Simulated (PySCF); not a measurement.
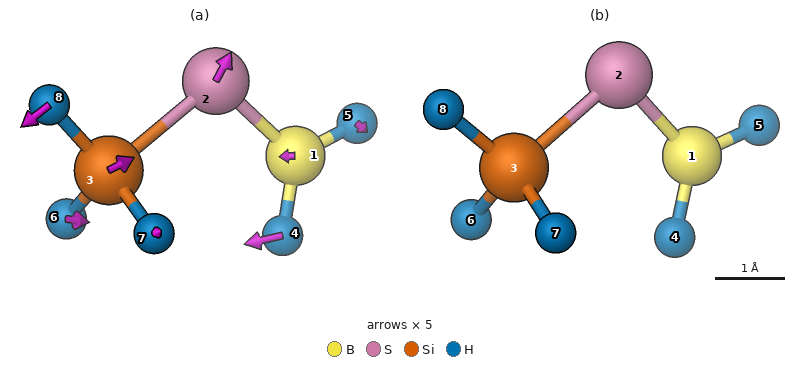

The structure of BSiH₅S before (left) and after (right) a relaxation, at one scale. The purple arrows give the displacements, 5 times their true length.

Style: ball-and-stick. Shown at a tilt.

The start comes from GFN2-xTB. Its atoms were then displaced at random by about 0.01 Å.

These are results of PBE0-D3(BJ)/def2-SVP geometry optimisation, gas phase in PySCF, not measurements. 

> Describe what moved and what it gained.

The largest move after the best rigid fit is that of H4, 0.12 Å. By element the largest moves are H 0.12 Å, S 0.10 Å, Si 0.09 Å, B 0.05 Å. Among the contacts that change: Si3–H8 1.427 → 1.490 Å, B1–H5 1.142 → 1.205 Å, B1–H4 1.173 → 1.207 Å, Si3–H6 1.460 → 1.490 Å. Bond angles that change, for instance: B1–S2–Si3 105.6° → 99.8°, S2–Si3–H8 101.5° → 107.0°, H7–Si3–H8 114.7° → 110.0°. The energy falls by 17.6 kJ/mol in 5 geometry steps. The run took 16 s on 1 thread of Arm Neoverse N1 (shared host).
